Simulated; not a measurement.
# C2H7AlBrF: geometry relaxation

System: C2H7AlBrF.
Method: RKS PBE0-D4/def2-SVP.

The input holds or restrains some coordinates. It belongs to a series of runs on one base structure; here: pulled along the bonds that form and break, towards end A. Figures and captions count atoms from 1; the log counts them from 0 in places.

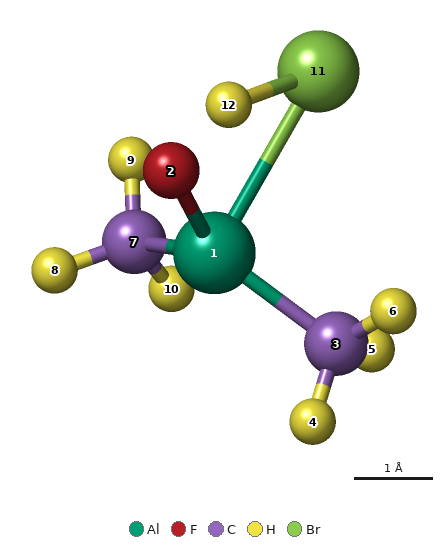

Figure 1. The structure as given in the input (ball-and-stick view, seen at a tilt; atoms are numbered from 1 in the order of the input). Sticks mark near contacts. Bond lengths as drawn: Al–Br 2.71 Å, Al–C 1.97 Å, Al–F 2.04 Å, Br–H 1.79 Å and C–H 1.11 Å.

**The input**
```yaml
crystal:
  periodic: [false, false, false]
  atoms:
    - { symbol: Al, position_ang: [0.0, 0.0, 0.0] }
    - { symbol: F, position_ang: [0.0, 0.0, 2.04] }
    - { symbol: C, position_ang: [1.706, 0.0, -0.985] }
    - { symbol: H, position_ang: [2.0356, -1.0462, -1.1552] }
    - { symbol: H, position_ang: [1.5695, 0.508, -1.9624] }
    - { symbol: H, position_ang: [2.4756, 0.5381, -0.3932] }
    - { symbol: C, position_ang: [-1.706, 0.0, -0.985] }
    - { symbol: H, position_ang: [-2.2662, -0.9305, -0.7558] }
    - { symbol: H, position_ang: [-2.3102, 0.8797, -0.6796] }
    - { symbol: H, position_ang: [-1.5043, 0.0508, -2.0753] }
    - { symbol: Br, position_ang: [0.1215, 2.5689, 0.8545] }
    - { symbol: H, position_ang: [0.0562, 1.1879, 1.9844] }
basis:
  gaussian: { orbitals: def2-SVP }
hamiltonian:
  xc: pbe0
  dispersion: d4
relax:
  f_tol: 0.15
  max_steps: 25
  restrain:
    - { distance: [0, 10], at: 3.61, k: 30.0 }
    - { distance: [11, 1], at: 2.12, k: 30.0 }
    - { distance: [0, 1], at: 1.69, k: 30.0 }
    - { distance: [11, 10], at: 1.55, k: 30.0 }
```

Run as:
```bash
dft run input.yaml --threads 4 --pin off --max-ram 5120MiB --backend cpu --events-out ev --progress --plain --runs-dir out
```

**Log**
```
The last accepted step is kept in [file] (removed where the run ends without a failure and the disk answers)
Engine: dft, aarch64-unknown-linux-gnu
Functional definition: PBE0
  parameter a = 0.25
  parameter kappa = 0.804
  parameter beta = 0.06672455060314922
  exchange = (1 - a)*pbe_x(kappa = kappa, mu = beta*pi^2/3) + a*exact_x
  correlation = pbe_c(beta = beta)
1350 factors; integrals over basis functions are off by at most 4.3e-4 eV
mean field evaluation 1: about -81510.3406 eV, gradient 6.3e1 eV
mean field evaluation 2: about -81506.4271 eV, gradient 7.2e1 eV
mean field evaluation 4: about -81519.6946 eV, gradient 3.7e0 eV
mean field evaluation 8: about -81519.7320 eV, gradient 1.8e-1 eV
mean field evaluation 16: about -81519.7320 eV, gradient 4.9e-6 eV
mean field -81519.73199542 eV, -2995.7948947729 hartree, gradient 4.8e-6 eV, S^2 0.000000; 0 other end points of the search recorded, 0 dependent functions left out
the calculation of the forces begins
reference -81519.73202600 eV, -2995.7948958966 hartree; 38, 38 occupied and 89, 89 virtual orbitals, 1350 factors
relax step   1: F+E_penalty+E_count = -81519.93988204 eV  Δ(F+E_penalty+E_count) = +0.000e0 eV  max|allowed force component| = 2.009e0 eV/Å  E_restraint = 27.77796375 eV  max|allowed force component, restraints' pulls added| = 3.263e1 eV/Å  Δτ_max = 0.0000 Å  (27 SCF iters, accepted)
  distance Al 0 - Br 10 = 2.7100 Å
  distance H 11 - F 1 = 1.1905 Å
  distance Al 0 - F 1 = 2.0400 Å
  distance H 11 - Br 10 = 1.7855 Å
these checks for a lower state are left out or cut short: starts, cluster_reference, orbital_swaps, neighbouring_geometries, increment
1350 factors; integrals over basis functions are off by at most 4.4e-4 eV
mean field -81519.47348632 eV, -2995.7853947384 hartree, gradient 9.9e-6 eV, S^2 0.000000; 0 other end points of the search recorded, 0 dependent functions left out
the calculation of the forces begins
reference -81519.47351762 eV, -2995.7853958889 hartree; 38, 38 occupied and 89, 89 virtual orbitals, 1350 factors
relax step   2: F+E_penalty+E_count = -81519.67604982 eV  Δ(F+E_penalty+E_count) = +2.638e-1 eV  max|allowed force component| = 2.304e0 eV/Å  E_restraint = 11.91410586 eV  max|allowed force component, restraints' pulls added| = 2.366e1 eV/Å  Δτ_max = 0.1949 Å  (32 SCF iters, accepted)
  distance Al 0 - Br 10 = 3.0591 Å
  distance H 11 - F 1 = 1.4793 Å
  distance Al 0 - F 1 = 1.9363 Å
  distance H 11 - Br 10 = 1.6899 Å
these checks for a lower state are left out or cut short: starts, cluster_reference, orbital_swaps, neighbouring_geometries, increment
1350 factors; integrals over basis functions are off by at most 6.7e-4 eV
mean field evaluation 32: about -81519.7152 eV, gradient 9.9e-6 eV
mean field -81519.71516135 eV, -2995.7942761321 hartree, gradient 9.9e-6 eV, S^2 0.000000; 0 other end points of the search recorded, 0 dependent functions left out
the calculation of the forces begins
reference -81519.71519301 eV, -2995.7942772956 hartree; 38, 38 occupied and 89, 89 virtual orbitals, 1350 factors
relax step   3: F+E_penalty+E_count = -81519.91399978 eV  Δ(F+E_penalty+E_count) = -2.379e-1 eV  max|allowed force component| = 2.084e0 eV/Å  E_restraint = 2.99125469 eV  max|allowed force component, restraints' pulls added| = 1.066e1 eV/Å  Δτ_max = 0.1949 Å  (28 SCF iters, accepted)
  distance Al 0 - Br 10 = 3.2921 Å
  distance H 11 - F 1 = 1.8311 Å
  distance Al 0 - F 1 = 1.8108 Å
  distance H 11 - Br 10 = 1.5678 Å
these checks for a lower state are left out or cut short: starts, cluster_reference, orbital_swaps, neighbouring_geometries, increment
1350 factors; integrals over basis functions are off by at most 8.5e-4 eV
mean field -81520.00916953 eV, -2995.8050807333 hartree, gradient 8.0e-6 eV, S^2 0.000000; 0 other end points of the search recorded, 0 dependent functions left out
the calculation of the forces begins
reference -81520.00920170 eV, -2995.8050819155 hartree; 38, 38 occupied and 89, 89 virtual orbitals, 1350 factors
relax step   4: F+E_penalty+E_count = -81520.20314843 eV  Δ(F+E_penalty+E_count) = -2.891e-1 eV  max|allowed force component| = 1.813e0 eV/Å  E_restraint = 0.12198177 eV  max|allowed force component, restraints' pulls added| = 1.945e0 eV/Å  Δτ_max = 0.1986 Å  (29 SCF iters, accepted)
  distance Al 0 - Br 10 = 3.5410 Å
  distance H 11 - F 1 = 2.1456 Å
  distance Al 0 - F 1 = 1.6799 Å
  distance H 11 - Br 10 = 1.4989 Å
these checks for a lower state are left out or cut short: starts, cluster_reference, orbital_swaps, neighbouring_geometries, increment
1350 factors; integrals over basis functions are off by at most 8.9e-4 eV
mean field -81520.21217657 eV, -2995.8125411043 hartree, gradient 8.2e-6 eV, S^2 0.000000; 0 other end points of the search recorded, 0 dependent functions left out
the calculation of the forces begins
reference -81520.21220921 eV, -2995.8125423042 hartree; 38, 38 occupied and 89, 89 virtual orbitals, 1350 factors
relax step   5: F+E_penalty+E_count = -81520.39838504 eV  Δ(F+E_penalty+E_count) = -1.952e-1 eV  max|allowed force component| = 1.525e0 eV/Å  E_restraint = 0.04926493 eV  max|allowed force component, restraints' pulls added| = 6.537e-1 eV/Å  Δτ_max = 0.2000 Å  (29 SCF iters, accepted)
  distance Al 0 - Br 10 = 3.5781 Å
  distance H 11 - F 1 = 2.1366 Å
  distance Al 0 - F 1 = 1.6922 Å
  distance H 11 - Br 10 = 1.5054 Å
these checks for a lower state are left out or cut short: starts, cluster_reference, orbital_swaps, neighbouring_geometries, increment
1350 factors; integrals over basis functions are off by at most 9.2e-4 eV
mean field -81520.24752906 eV, -2995.8138402846 hartree, gradient 1.1e-5 eV, S^2 0.000000; 0 other end points of the search recorded, 0 dependent functions left out
the calculation of the forces begins
reference -81520.24756185 eV, -2995.8138414897 hartree; 38, 38 occupied and 89, 89 virtual orbitals, 1350 factors
relax step   6: F+E_penalty+E_count = -81520.43315387 eV  Δ(F+E_penalty+E_count) = -3.477e-2 eV  max|allowed force component| = 1.480e0 eV/Å  E_restraint = 0.03464372 eV  max|allowed force component, restraints' pulls added| = 9.136e-2 eV/Å  Δτ_max = 0.2000 Å  (28 SCF iters, accepted)
  distance Al 0 - Br 10 = 3.6053 Å
  distance H 11 - F 1 = 2.1162 Å
  distance Al 0 - F 1 = 1.6924 Å
  distance H 11 - Br 10 = 1.5024 Å
1350 factors; integrals over basis functions are off by at most 9.2e-4 eV
mean field evaluation 64: about -81520.2475 eV, gradient 2.5e-2 eV
```

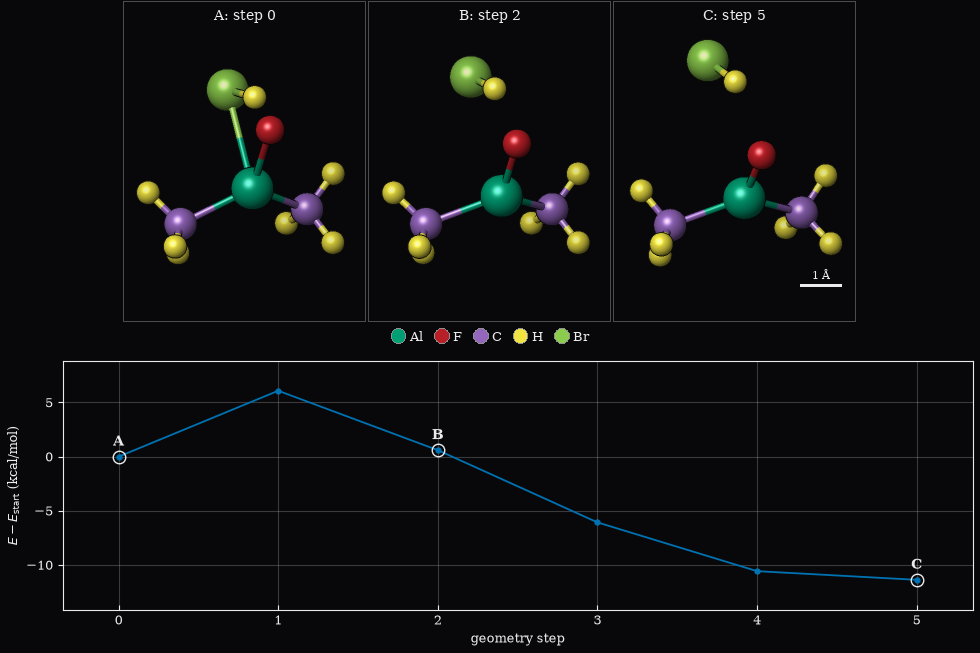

Figure 2. Frames of the restrained relaxation (ball-and-stick view, seen at a tilt) above the curves, on which the letters mark them (the first geometry is step 0 here and step 1 in the log).

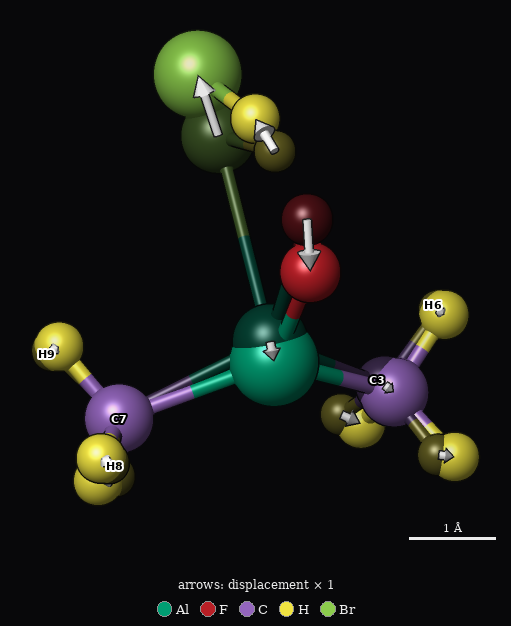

Figure 3. Start (faint) and end (solid) with the displacements as white arrows, at true length (ball-and-stick view, seen at a tilt). The two geometries are laid on each other by the best rigid fit. After 5 geometry steps the energy has fallen by 11.4 kcal/mol. Largest force component: 2 eV/Å at the start, 1.5 eV/Å at the end. The largest move after the best rigid fit is that of Br11, 0.77 Å. Largest moves by element: Br 0.77 Å, F 0.64 Å, H 0.53 Å, Al 0.25 Å, C 0.14 Å. Among the contacts that change: Al1–Br11 2.710 → 3.605 Å, Al1–F2 2.040 → 1.692 Å, Br11–H12 1.786 → 1.502 Å, Al1–C3 1.970 → 1.943 Å. Bonds break: Al1–Br11 (2.71 → 3.61 Å). Among the angles that change: C3–Al1–C7 120.0° → 130.9°, F2–Al1–C7 120.0° → 114.2°, F2–Al1–C3 120.0° → 114.9°. (Atoms are counted from 1 in the order of the input.)

```
mean field -81520.24752906 eV, -2995.8138402846 hartree, gradient 1.1e-5 eV, S^2 0.000000; 1 other end points of the search recorded, 0 dependent functions left out
the calculation of the forces begins
reference -81520.24756185 eV, -2995.8138414897 hartree; 38, 38 occupied and 89, 89 virtual orbitals, 1350 factors
Total energy: -81520.43318666 eV, -2995.8206630755 hartree
Atom 0 at     0.031935    -0.156647    -0.181381 Å, force    -0.013868     0.128498    -0.012692 eV/Å
Atom 1 at     0.037858    -0.323883     1.502758 Å, force     0.013621     0.157275     0.125399 eV/Å
Atom 2 at     1.790846    -0.121599    -1.007190 Å, force     0.056269     0.000603    -0.027560 eV/Å
Atom 3 at     2.208421    -1.136863    -1.129770 Å, force    -0.051147     0.010857     0.023717 eV/Å
Atom 4 at     1.776011     0.342134    -2.006321 Å, force    -0.011605     0.004254    -0.007425 eV/Å
Atom 5 at     2.507836     0.440179    -0.384213 Å, force    -0.050047    -0.016338    -0.010676 eV/Å
Atom 6 at    -1.742886    -0.053018    -0.963982 Å, force    -0.091362    -0.009942    -0.036780 eV/Å
Atom 7 at    -2.378902    -0.906182    -0.668297 Å, force     0.070112     0.024573     0.010878 eV/Å
Atom 8 at    -2.253015     0.855907    -0.595177 Å, force     0.053776    -0.043619    -0.021508 eV/Å
Atom 9 at    -1.737115    -0.006921    -2.064487 Å, force     0.016161     0.010710     0.005959 eV/Å
Atom 10 at    -0.065857     3.092741     1.377396 Å, force     0.085566    -1.480114     0.568086 eV/Å
Atom 11 at     0.002566     1.730851     2.008061 Å, force    -0.077475     1.213243    -0.617399 eV/Å
Dipole moment:     0.011916    -0.156810    -0.294688 e Å
```

**Trajectory as extended XYZ (Å, eV, eV/Å), 6 frames, from step=1 to step=6**
```
12
Properties=species:S:1:pos:R:3:forces:R:3 step=1 energy=-81519.93988
Al    0.0000    0.0000    0.0000    0.0925   2.0091   0.2645
F     0.0000    0.0000    2.0400    0.0409   0.7663  -1.4744
C     1.7060    0.0000   -0.9850    0.0554  -0.6514   0.7661
H     2.0356   -1.0462   -1.1552    0.1991   0.3227  -0.1499
H     1.5695    0.5080   -1.9624   -0.1026  -0.1480   0.3214
H     2.4756    0.5381   -0.3932   -0.1156  -0.2172  -0.2849
C    -1.7060    0.0000   -0.9850   -0.0362  -0.5258   0.7075
H    -2.2662   -0.9305   -0.7558   -0.1607   0.3020  -0.2823
H    -2.3102    0.8797   -0.6796    0.1256  -0.3271  -0.0913
H    -1.5043    0.0508   -2.0753    0.0149  -0.0543   0.3395
Br    0.1215    2.5689    0.8545   -0.0831  -0.8204   0.4354
H     0.0562    1.1879    1.9844   -0.0301  -0.6560  -0.5517
12
Properties=species:S:1:pos:R:3:forces:R:3 step=2 energy=-81519.67605
Al   -0.0062   -0.1736    0.0118    0.1521   2.0805   1.0565
F    -0.0058   -0.1254    1.9475    0.0197   0.2696  -2.3036
C     1.7039   -0.0097   -0.9768   -0.2195  -0.4082   0.5723
H     2.0413   -1.0447   -1.1586    0.3781   0.1129  -0.2034
H     1.5667    0.5049   -1.9553   -0.1604  -0.2499   0.4390
H     2.4738    0.5352   -0.3951   -0.1467  -0.2412  -0.1365
C    -1.7057   -0.0086   -0.9781    0.1951  -0.4423   0.4735
H    -2.2721   -0.9294   -0.7600   -0.3895   0.1114  -0.2626
H    -2.3070    0.8753   -0.6790    0.2245  -0.3260   0.0376
H    -1.5037    0.0497   -2.0695    0.0052  -0.0895   0.3815
Br    0.1285    2.7308    0.9627   -0.1080  -1.8580   1.2360
H     0.0640    1.3522    1.9378    0.0494   1.0406  -1.2900
12
Properties=species:S:1:pos:R:3:forces:R:3 step=3 energy=-81519.91400
Al   -0.0105   -0.2934    0.0325    0.1821   2.0840   0.7014
F    -0.0129   -0.2809    1.8433    0.0069  -0.1196  -2.0354
C     1.6981   -0.0158   -0.9685   -0.3948  -0.4119   0.4658
H     2.0479   -1.0435   -1.1615    0.4596   0.0544  -0.2234
H     1.5633    0.5003   -1.9481   -0.2103  -0.2846   0.4777
H     2.4711    0.5314   -0.3957   -0.1474  -0.2404  -0.0343
C    -1.7008   -0.0156   -0.9713    0.3294  -0.4699   0.3627
H    -2.2793   -0.9284   -0.7638   -0.4996   0.0357  -0.2610
H    -2.3022    0.8702   -0.6772    0.2814  -0.3162   0.1171
H    -1.5033    0.0478   -2.0635    0.0137  -0.1078   0.3849
Br    0.1332    2.8383    1.0376   -0.0951  -1.7905   1.2511
H     0.0731    1.5464    1.9237    0.0742   1.5669  -1.2067
12
Properties=species:S:1:pos:R:3:forces:R:3 step=4 energy=-81520.20315
Al   -0.0109   -0.3602   -0.0052    0.1599   1.8132  -0.9012
F    -0.0153   -0.3856    1.6745    0.0008  -0.2173   0.2655
C     1.6966   -0.0475   -0.9578   -0.3076  -0.4113   0.2051
H     2.0928   -1.0525   -1.1793    0.3628   0.0490  -0.1784
H     1.5430    0.4774   -1.9235   -0.1225  -0.1985   0.2656
H     2.4592    0.5118   -0.3880   -0.1287  -0.1658   0.0591
C    -1.7017   -0.0497   -0.9640    0.2109  -0.4456   0.1764
H    -2.3270   -0.9372   -0.7826   -0.3673   0.0339  -0.2053
H    -2.2764    0.8476   -0.6607    0.2519  -0.2124   0.1421
H    -1.5031    0.0313   -2.0493   -0.0490  -0.0955   0.1565
Br    0.1389    2.9845    1.1475   -0.0655  -1.2869   0.8225
H     0.0816    1.7366    1.9758    0.0542   1.1372  -0.8078
12
Properties=species:S:1:pos:R:3:forces:R:3 step=5 energy=-81520.39838
Al    0.0009   -0.1979   -0.1215    0.0672   0.3707  -0.3449
F    -0.0038   -0.3451    1.5643   -0.0044   0.1291   0.0662
C     1.7873   -0.0918   -0.9694   -0.5421   0.0438   0.0917
H     2.1866   -1.0976   -1.1784    0.0463  -0.0089  -0.0244
H     1.7078    0.4465   -1.9319    0.0595  -0.0911   0.0790
H     2.5198    0.4395   -0.3384   -0.0837  -0.0586   0.0050
C    -1.7806   -0.0841   -0.9698    0.4962   0.0089   0.0242
H    -2.3961   -0.9723   -0.7588   -0.0328  -0.0185   0.0108
H    -2.3297    0.7986   -0.5934    0.0738  -0.0895  -0.0093
H    -1.6837    0.0175   -2.0663   -0.0704  -0.0153   0.1207
Br    0.1103    3.0913    1.2827   -0.0631  -1.5249   0.6525
H     0.0589    1.7520    1.9682    0.0536   1.2544  -0.6715
12
Properties=species:S:1:pos:R:3:forces:R:3 step=6 energy=-81520.43315
Al    0.0319   -0.1566   -0.1814   -0.0139   0.1285  -0.0127
F     0.0379   -0.3239    1.5028    0.0136   0.1573   0.1254
C     1.7908   -0.1216   -1.0072    0.0563   0.0006  -0.0276
H     2.2084   -1.1369   -1.1298   -0.0511   0.0109   0.0237
H     1.7760    0.3421   -2.0063   -0.0116   0.0043  -0.0074
H     2.5078    0.4402   -0.3842   -0.0500  -0.0163  -0.0107
C    -1.7429   -0.0530   -0.9640   -0.0914  -0.0099  -0.0368
H    -2.3789   -0.9062   -0.6683    0.0701   0.0246   0.0109
H    -2.2530    0.8559   -0.5952    0.0538  -0.0436  -0.0215
H    -1.7371   -0.0069   -2.0645    0.0162   0.0107   0.0060
Br   -0.0659    3.0927    1.3774    0.0856  -1.4801   0.5681
H     0.0026    1.7309    2.0081   -0.0775   1.2132  -0.6174
```

**Results in brief**

- outcome: converged under the restraints of the input
- total energy: −81520.4332 eV
- mean-field energy: −81520.2476 eV
- largest force (length of the vector) at the end, held atoms and coordinates included: 1.588 eV/Å
- hardware: 4 threads of Arm Neoverse V1, 24 GiB of memory available, shared host
- wall time: 18 s (CPU time 67 s)
- peak memory: 0.34 GiB
